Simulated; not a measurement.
**BeS (honeycomb bilayer): band gap by G0W0 on PBEsol**

How far does one-shot GW move the PBEsol gap of BeS (honeycomb bilayer)?

Main program and level: unnamed code; PBEsol, then G0W0 on it, plane waves, PAW.

## Step 1: Set-up

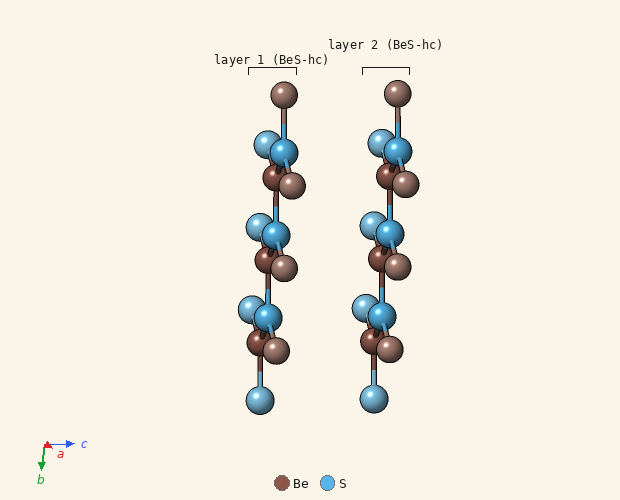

The starting structure, seen from the side, with the c axis across the page (beryllium brown, sulfur blue). 1×3×1 cells are drawn. Some periodic images of atoms are drawn too.

The cell holds 4 atoms: 2 Be and 2 S. Its edges and angles: a = 3.425 Å, b = 3.425 Å, c = 31.100 Å, α = 90.0°, β = 90.0°, γ = 120.0°. Regions: layer 1 (BeS-hc), 2 atoms (1 Be and 1 S); layer 2 (BeS-hc), 2 atoms (1 Be and 1 S). Vacuum lies along c.

The structure was relaxed with PBEsol-D3(BJ). The runs that relaxed it are not among those shown. The default PAW set here is soft_2. Its files were made with PBE. The Coulomb interaction is cut off across the vacuum.

## Step 2: The PBEsol band structure

Levels along a band path and on the mesh show where this functional puts the band edges.

This step: DFT, PBEsol, plane waves, PAW.

The input, input.yaml:

```yaml
crystal:
  lattice:
    - [3.4248334337, 0.0, 0.0]
    - [-1.7124167168, 2.9659927573, 0.0]
    - [0.0, 0.0, 31.1]
  atoms:
    - { symbol: Be, position: [0.3333333333, 0.6666666667, 0.436898419] }
    - { symbol: S, position: [0.6666666667, 0.3333333333, 0.4366749205] }
    - { symbol: Be, position: [0.3333333333, 0.6666666667, 0.563101581] }
    - { symbol: S, position: [0.6666666667, 0.3333333333, 0.5633250795] }
  periodic: [true, true, false]
kpoints:
  mp_grid: { grid: [6, 6, 1] }
  band_path:
    path:
      - [0, 0, 0]
      - [0.5, 0, 0]
      - [0.3333333333333, 0.3333333333333, 0]
      - [0, 0, 0]
    npoints: 10
hamiltonian:
  xc: pbesol
scf:
  occupations: { method: fermi_dirac, width: 0.02 }
  n_extra_bands: 5
output:
  eigenvalues: true
  write_density: true
  write_potential: true
  elf: true
  volumetric_format: npy
```

Launch:

```sh
$ dft run input.yaml --threads 4 --pin off --max-ram 17510MiB --backend cpu --events-out ev --progress --plain --runs-dir out
```

Numbers of over 12 decimals in the logs are rounded to 6 here.

The program printed:

```text
scf.n_extra_bands = 5 over 8 filled bands (N_el = 16.0): the run solves 13 bands
Engine: dft, aarch64-unknown-linux-gnu
Pseudopotentials: kind: paw
Pseudopotential: Be, paw, valence charge 2, recommended cutoff 420 eV (normal), Be.paw
Pseudopotential: S, paw, valence charge 6, recommended cutoff 420 eV (normal), S.paw
Functional definition: PBEsol
  exchange = pbesol_x
  correlation = pbesol_c
Crystal: 4 atoms, lattice volume = 315.915 Å³
Basis set: ecut = 420 eV, 6127 PW (Γ)
Bands: 13, of which v1, the nominal top of the filled ones, is band 8 counted from 1 (7 counted from 0)
Symmetry: 12 space group operations
Space group: P-6m2 (ITA 187), of the structure as read, at distance tolerance 6.8e-5 Å
k-points: 7 of 36 (time reversal used)
Non-local potential: Be, projectors of the file, l = 0: 2, l = 1: 2, l = 2: 1
Non-local potential: S, projectors of the file, l = 0: 2, l = 1: 2, l = 2: 2
PAW form: soft (Blöchl's): semilocal exchange-correlation on the pseudo side does not see the compensation charge
PAW frozen core: Be, regenerated for the run's functional, and the local potential with it (the file was generated under x = pbe(κ = 0.804, μ = 0.219515), c = pbe(β = 0.066725))
PAW frozen core: S, regenerated for the run's functional, and the local potential with it (the file was generated under x = pbe(κ = 0.804, μ = 0.219515), c = pbe(β = 0.066725))
PAW one-centre angular grid: Be, 110 points (default); XC on 64 Gauss nodes
PAW one-centre angular grid: S, 110 points (default); XC on 64 Gauss nodes
Initial density: superposition of atomic densities (neutral atoms: chi_scale 0, normalization atom), corrected by the library's trained network
Initial wavefunctions: pseudopotential atomic-orbital guess
Functional: x = pbesol(κ = 0.804, μ = 0.123457), c = pbesol(β = 0.046)
SCF iter   1: F=—  HF=-1953.734330 eV  |F-HF|=—  |Δ(HF+E_count)|=         —  Δρ=1.75e-3  dr2=3.05e-2  ethr=1.77e-3  ⟨swp⟩=17.4  Hψ=1138  notcnv=0
preconditioner: auto → none  [insulator: Δε(μ)=3.466 eV  Ē_g=10.623 eV  σ=0.020 eV  W_gap=1.00  n_scr=16 (ndim 8)  ℏωp=8.4 eV  f_vac=0.729  D(μ)=0.00/eV (n_scr^D=0)  ε∞_Penn≈1.6]
SCF iter   2: F=—  HF=-1953.727026 eV  |F-HF|=—  |Δ(HF+E_count)|=   7.30e-3  Δρ=8.45e-4  dr2=8.33e-3  ethr=1.90e-4  ⟨swp⟩=4.3  Hψ=264  notcnv=0  defer=8
SCF iter   3: F=—  HF=-1953.725764 eV  |F-HF|=—  |Δ(HF+E_count)|=   1.26e-3  Δρ=4.18e-4  dr2=1.81e-3  ethr=5.21e-5  ⟨swp⟩=3.9  Hψ=197  notcnv=0  defer=8
SCF iter   4: F=—  HF=-1953.725572 eV  |F-HF|=—  |Δ(HF+E_count)|=   1.92e-4  Δρ=1.95e-4  dr2=3.12e-4  ethr=1.13e-5  ⟨swp⟩=2.7  Hψ=138  notcnv=0  defer=7
SCF iter   5: F=—  HF=-1953.725644 eV  |F-HF|=—  |Δ(HF+E_count)|=   7.27e-5  Δρ=4.03e-5  dr2=7.89e-6  ethr=1.95e-6  ⟨swp⟩=2.6  Hψ=168  notcnv=0  defer=7
SCF iter   6: F=—  HF=-1953.725669 eV  |F-HF|=—  |Δ(HF+E_count)|=   2.49e-5  Δρ=1.14e-5  dr2=4.06e-7  ethr=4.93e-8  ⟨swp⟩=3.0  Hψ=177  notcnv=0  defer=7
SCF iter   7: F=-1953.725672 eV  HF=-1953.725672 eV  |F-HF|=3.14e-8  |Δ(HF+E_count)|=   3.21e-6  Δρ=1.25e-6  dr2=5.18e-9  ethr=6.25e-10  ⟨swp⟩=26.1  Hψ=640  notcnv=0
the search or the solves at the SCF's close seem to have found levels that the self-consistency loop had missed (the run counts 1). By its estimate they hold under 1e-12 electrons; where the run keeps them, the occupations were computed again with them
SCF 1 converged in 7 iterations: F = -1953.725672 eV  dr2 = 5.18e-9
  greatest PAW one-centre occupation: 0.845 electrons in one spin orbital (limit 2), on the S atom at site 3 (counted from 0), in its partial waves of l = 0
NSCF: frozen V_eff on 31 k-points
WARN: The output density's exchange-correlation potential varies sharply where the density is thin. Do not read a vacuum level from v_tot or v_xc, or from such a field of the output density. On a cell that repeats whose density bears no net charge and no dipole along the vacuum's axis use v_es (v_loc + v_h of the components); under efield.dipole_correction with no amplitude use v_es + v_field, which holds any externa [...]
SCF converged after 7 iterations
Free energy (F): -1953.725672 eV
Harris-Foulkes:  -1953.725672 eV  (|F-HF|=3.14e-8)
Internal energy: -1953.725672 eV  (E = F + TS)
E sigma→0 (E₀):  -1953.725672 eV
Fermi energy:    -4.455613 eV
--- Per-component energies (eV) ---
  E_band       = -175.132732
  E_kinetic    = 254.556640
  E_local      = -12767.660855  (includes V_loc(G=0)·N_el)
  E_nonlocal   = 66.546507
  E_hartree    = 6249.700778
  E_xc         = -230.526373
  E_vxc        = -215.012665  (∫ρ·V_xc dr)
  E_paw        = -1283.185902  (= ΣΔE_a)
  E_vpaw       = -12.965395  (= ΣTr[D̂ρ^β])
  E_aug_tail   = 0.000002  (compensation charges beyond the density's cutoff)
  E_ewald      = 5756.700570
  E_core_change = 0.142961  (= ΣΔE_core)
  E_smearing   = -0.000000  (= −TS)
  E_closure    = -0.000000  (closes the sum)
  Σ components = -1953.725672   (vs F -1953.725672, Δ=0.00e0)
--- Band table (eV; the first three rows and the last of 7) ---
  k-point 0: bands = [... 4 lower, -7.0347, -7.0347, -6.9948, -6.9948, -1.6320 (-1.6320°), -0.7055 (-0.7067°), 0.0110, 0.0110, ... 1 higher]
  k-point 1: bands = [... 4 lower, -8.2321, -7.8905, -7.5002, -7.4549, -1.1265 (-1.1265°), -0.4967 (-0.4968°), -0.1967 (-0.1973°), -0.0003, ... 1 higher]
  k-point 2: bands = [... 4 lower, -8.2109, -8.1596, -7.8274, -7.0802, -1.4733, -1.0664, -0.8155, -0.3916, ... 1 higher]
  k-point 6: bands = [... 4 lower, -10.2957, -10.1557, -6.7917, -6.2064, -2.5199, -1.4199, 0.8012, 2.1881, ... 1 higher]
  ° read free of the cell's end (the report's vacuum.weakly_bound_levels)
```

Wall time 3 s (4 threads of Arm Neoverse V1, shared host); peak memory 0.46 GiB; 11 s of CPU time.

Reading the cycles: dr2 is the Hartree energy of the density residual (eV), the measure of convergence; HF is the Harris–Foulkes estimate of the energy, which meets the free energy F at convergence.

This step gave:

- filled bands: 8
- gap: 3.510 eV
- valence top at: K
- conduction bottom at: M
- least direct gap: 3.687 eV
- cell height: 31.1 Å
- thickness between outer atoms: 3.939 Å
- ionisation potential (top face): 6.206 eV
- electron affinity (top face): 2.697 eV

Over mesh and path the gap is 3.510 eV, from k = (0.333, 0.333, 0.000) to k = (0.500, 0.000, 0.000). The least direct gap found is 3.687 eV, at k = (0.333, 0.333, 0.000). The program's warnings for this run: xc potential rough in thin density.

Electronic bands along the path, in eV, zero at the top of the highest nominally filled band; v1 is the highest filled band, c1 the lowest empty one:

```
point     v4     v3     v2     v1    c1    c2    c3    c4
    Γ  -0.83  -0.83  -0.79  -0.79  4.57  5.50  6.22  6.22
    M  -2.29  -2.24  -0.93  -0.29  3.51  4.68  4.99  5.31
    K  -4.09  -3.95  -0.59   0.00  3.69  4.79  7.01  8.39
    Γ  -0.83  -0.83  -0.79  -0.79  4.57  5.50  6.22  6.22
```

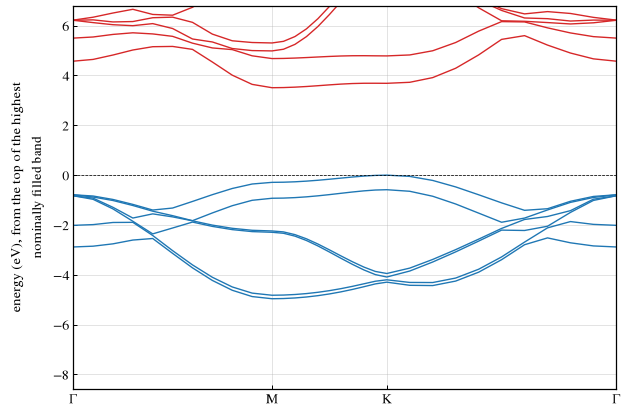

Electronic bands along the path; lines of filled and empty bands in two colours.

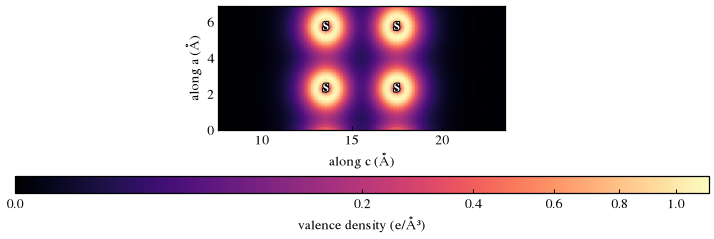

Valence density in the ca plane at fractional y = 0.333, with atoms of S within 0.2 Å of it. It is the smooth field of the valence electrons, not physical close to the nuclei. The colour scale is stretched toward low values. The far vacuum is left out of the map.

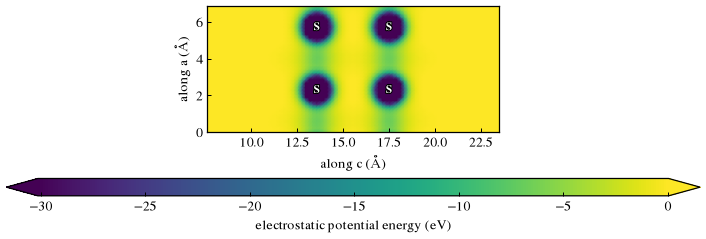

Electrostatic potential energy in the ca plane at fractional y = 0.333, with atoms of S within 0.2 Å of it. With pseudopotentials it is smooth inside the atoms' cores, unlike the true potential. The far vacuum is left out of the map.

## Step 3: The quasiparticle correction

G0W0 replaces the xc potential by a self-energy built once from the orbitals of the start. Levels are corrected in the window of bands that the input names, at points of the mesh.

This step: G0W0 on PBEsol, plane waves, PAW.

input.yaml, the sections that differ from step 2:

```yaml
kpoints:
  mp_grid: { grid: [6, 6, 1] }
scf:
  occupations: { method: fixed }
  convergence: { dr2_threshold: 1.0e-10 }
gw:
  n_empty_bands: 465
  ecut_chi: 75.0
  qp_bands: [v2, c2]
  qp_kpoints: band_edges
  screening: { model: contour_deformation }
# crystal, hamiltonian: as in step 2
# output: removed
```

The program printed:

```text
[...]
Crystal: 4 atoms, lattice volume = 315.915 Å³
Basis set: ecut = 420 eV, 6127 PW (Γ)
Bands: 12, of which v1, the nominal top of the filled ones, is band 8 counted from 1 (7 counted from 0)
Symmetry: 12 space group operations
[...]
k-points: 7 of 36 (time reversal used)
[...]
SCF iter   1: F=—  HF=-1953.734416 eV  |F-HF|=—  |Δ(HF+E_count)|=         —  Δρ=1.88e-3  dr2=3.29e-2  ethr=1.77e-3  ⟨swp⟩=7.4  Hψ=656  notcnv=0  defer=13
[...]
SCF iter   9: F=-1953.725672 eV  HF=-1953.725672 eV  |F-HF|=6.59e-12  |Δ(HF+E_count)|=  1.63e-10  Δρ=2.59e-8  dr2=2.67e-12  ethr=1.00e-12  ⟨swp⟩=25.7  Hψ=843  notcnv=0
[...]
SCF 1 converged in 9 iterations: F = -1953.725672 eV  dr2 = 2.67e-12
[...]
NSCF: frozen V_eff on 7 k-points
WARN: eigensolver did not converge (k=3): 2 band(s) unlocked after 6 eigensolves, warm-restarted (20 sweeps on the last) at ethr=8.50e-12 eV (storage-precision floor; scheduled 1.00e-12 eV) (lowest unlocked band 476, counted from 0; max residual 2.14e-4 eV among the unlocked bands, 2.14e-4 eV over every band; other slots of this pass that fall short are told together in one closing line; warning suppressed until the next SCF loop or pass starts)
G₀W₀ screening: q 1/7
[... further progress lines ...]
SCF converged after 9 iterations
Free energy (F): -1953.725672 eV
[...]
Internal energy: -1953.725672 eV  (E = F + TS)
E sigma→0 (E₀):  -1953.725672 eV
Fermi energy:    -6.206501 eV
[...]
--- Band table (eV; the first three rows and the last of 7) ---
  k-point 0: bands = [... 4 lower, -7.0348, -7.0348, -6.9949, -6.9949, -1.6323 (-1.6323°), -0.7068, 0.0109, 0.0109]
  k-point 1: bands = [... 4 lower, -8.2321, -7.8905, -7.5003, -7.4550, -1.1268 (-1.1268°), -0.4971 (-0.4972°), -0.1973, -0.0019]
  k-point 2: bands = [... 4 lower, -8.2110, -8.1597, -7.8275, -7.0803, -1.4734, -1.0665, -0.8156, -0.3917]
  k-point 6: bands = [... 4 lower, -10.2958, -10.1557, -6.7918, -6.2065, -2.5200, -1.4200, 0.8010, 2.1880]
  ° read free of the cell's end (the report's vacuum.weakly_bound_levels)
--- G₀W₀: contour deformation, 6 samples at zero and on the imaginary axis and 2 off it, 36 q-points, 465 empty bands' worth ---
  eigenvalues of the whole cell's RPA ε∞ on this k-mesh (on a slab, of 1 + 4πα/V) = 1.1500, 1.8117, 1.8117; static W/v taken at q = 0 is 0.683285
  band pass: the eigensolver left bands unlocked in 1 slot; of largest residual, k=3: 1 band unlocked, the lowest band 477 (counted from 1), max residual 2.14e-4 eV over all its bands; `*` marks the rows of those k-points, and any row can be off: every row's sums read bands of every k-point
  gw.qp_kpoints: band_edges: 5 of 7 stored k-points solved, in 1 pass; an edge of the gap read off the rows below is read off those points alone
    valence top: of the k-points left out ik 2 came nearest to being solved in a further pass, in band 8 (counted from 1, as in the quasiparticle table): it holds the edge there only if its correction is more favourable than any solved in that band by at least 0.864 eV; those differ by 0.041 eV
    conduction bottom: of the k-points left out ik 2 came nearest to being solved in a further pass, in band 10 (counted from 1, as in the quasiparticle table): it holds the edge there only if its correction is more favourable than any solved in that band by at least 1.236 eV; those differ by 0.597 eV
    ik  band        ε_KS         Σx   Σc(E_QP)       V_xc       Z   E_QP_lin       E_QP  E_QP is
     0     7     -6.9949   -18.7359     1.9416   -15.5718  0.7860    -8.2377    -8.2173  root
     0     8     -6.9949   -18.7359     1.9416   -15.5718  0.7860    -8.2377    -8.2173  root
     0     9     -1.6323    -3.7139    -2.7626    -7.1565  0.8436    -0.9469    -0.9523  root
     0    10     -0.7068    -2.5390    -1.9930    -5.0676  0.8731    -0.1683    -0.1713  root
     1     7     -7.5003   -18.4612     2.0607   -15.1429  0.7818    -8.7813    -8.7578  root
     1     8     -7.4550   -18.5087     2.0506   -15.2075  0.7820    -8.7286    -8.7055  root
     1     9     -1.1268    -4.1390    -2.9681    -7.9430  0.8343    -0.2821    -0.2909  root
     1    10     -0.4971    -5.0676    -3.2165    -9.4162  0.8232     0.6527     0.6350  root
     3     7     -7.1348   -16.7698     2.0827   -13.3449  0.7683    -8.5120    -8.4770  root *
     3     8     -6.4962   -17.3293     1.9095   -14.1570  0.7741    -7.7852    -7.7590  root *
     3     9     -2.6968    -4.1126    -3.2218    -8.2646  0.8159    -1.7558    -1.7667  root *
     3    10     -1.5269    -4.2630    -3.5291    -8.8658  0.8053    -0.4353    -0.4533  root *
     5     7     -7.1834   -16.6014     2.0630   -13.1976  0.7683    -8.5594    -8.5242  root
     5     8     -6.5290   -17.2186     1.8975   -14.0582  0.7741    -7.8183    -7.7920  root
     5     9     -2.2905    -4.4350    -3.3414    -8.7427  0.8096    -1.3114    -1.3242  root
     5    10     -1.1945    -4.4343    -3.6479    -9.1710  0.7990    -0.0852    -0.1058  root
     6     7     -6.7918   -17.1815     2.0013   -13.8684  0.7714    -8.1345    -8.1035  root
     6     8     -6.2065   -17.6643     1.8419   -14.5902  0.7762    -7.4623    -7.4388  root
     6     9     -2.5200    -3.9430    -3.4370    -8.3490  0.8091    -1.5381    -1.5510  root
     6    10     -1.4200    -4.0739    -3.7420    -8.9062  0.7981    -0.3096    -0.3298  root
```

Wall time 3.8 min (4 threads); peak memory 4.4 GiB; 15 min of CPU time.

Numbers from this step:

- bands summed: 473
- plane waves in the screening matrix: 505
- q-points in the mesh: 36
- G0W0 gap over the corrected points: 5.672 eV
- k of the valence top: 0.3333, 0.3333, 0
- k of the conduction bottom: 0, -0.5, 0
- starting gap on the mesh: 3.510 eV
- Z at the valence top: 0.7762
- Z at the conduction bottom: 0.8159
- least direct G0W0 gap over the corrected points: 5.888 eV

Over 5 of 7 irreducible mesh points the G0W0 gap is 5.672 eV, from k = (0.333, 0.333, 0.000) to k = (0.000, -0.500, 0.000). The PBEsol gap of this run on the mesh is 3.510 eV. The two states that bound the G0W0 gap lie that far apart at the start, so the correction of the gap is 5.672 − 3.510 = +2.162 eV. The program's warnings for this run: eigensolver not converged.

Labels follow the order of the start: v1 is the top filled band, c1 the lowest empty one; levels that stay degenerate share a row, the window can cut a multiplet, doubted levels are not marked in this list, bands outside the window were not corrected, and the list may be a part of the corrected levels. Levels before and after the correction, in eV, zero at the valence-band top of each column:

```
           conduction bottom  valence top
Kohn-Sham               3.51         0.00
     G0W0               5.67         0.00
```

```
                        level  occupation  energy (eV)
Kohn-Sham       (0 -0.5 0) v2           2       -0.928
Kohn-Sham       (0 -0.5 0) v1           2       -0.290
Kohn-Sham       (0 -0.5 0) c1           0        3.510
Kohn-Sham       (0 -0.5 0) c2           0        4.680
Kohn-Sham  (0.333 0.333 0) v2           2       -0.585
Kohn-Sham  (0.333 0.333 0) v1           2        0.000
Kohn-Sham  (0.333 0.333 0) c1           0        3.686
Kohn-Sham  (0.333 0.333 0) c2           0        4.787
     G0W0       (0 -0.5 0) v2           2       -1.038
     G0W0       (0 -0.5 0) v1           2       -0.320
     G0W0       (0 -0.5 0) c1           0        5.672
     G0W0       (0 -0.5 0) c2           0        6.985
     G0W0  (0.333 0.333 0) v2           2       -0.665
     G0W0  (0.333 0.333 0) v1           2        0.000
     G0W0  (0.333 0.333 0) c1           0        5.888
     G0W0  (0.333 0.333 0) c2           0        7.109
```

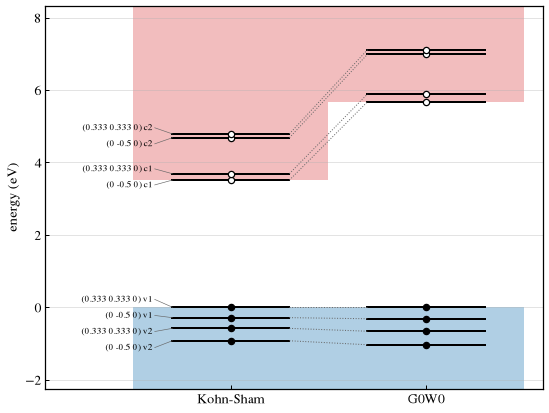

Levels before and after the correction. Shaded: valence and conduction bands. Filled marks are occupied levels, open marks empty ones.

The parts of the quasiparticle energy for the two states that bound the G0W0 gap, in eV on the run's own scale (QP = start + Σx + Σc − Vxc, with Σc at the quasiparticle energy):

```
             edge                       k  band   start       Σx      Σc      Vxc      Z      QP
      valence top   (0.333, 0.333, 0.000)     8  −6.207  −17.664   1.842  −14.590  0.776  −7.439
conduction bottom  (0.000, -0.500, 0.000)     9  −2.697   −4.113  −3.222   −8.265  0.816  −1.767
```

[end of part 1 of 2]

[Paths, hosts, dates, memory and timing lines, banners, echoed tables and standing remarks are left out of the program output.]

[Logs are printed without paths, hosts, clocks, repeated set-up lines and the standing remarks that a program may print on its own settings, such as how far it seeks lower states.]

[Runs of the session that timed out or met a known fault of the program may be left out.]

[Cells called generated may have been cut or substituted from an entry of the Crystallography Open Database or the Materials Project.]

[Hosts, paths, dates, database ids (printed as entryN), source tags and the programs' standing remarks are cut or masked in the printed files.]
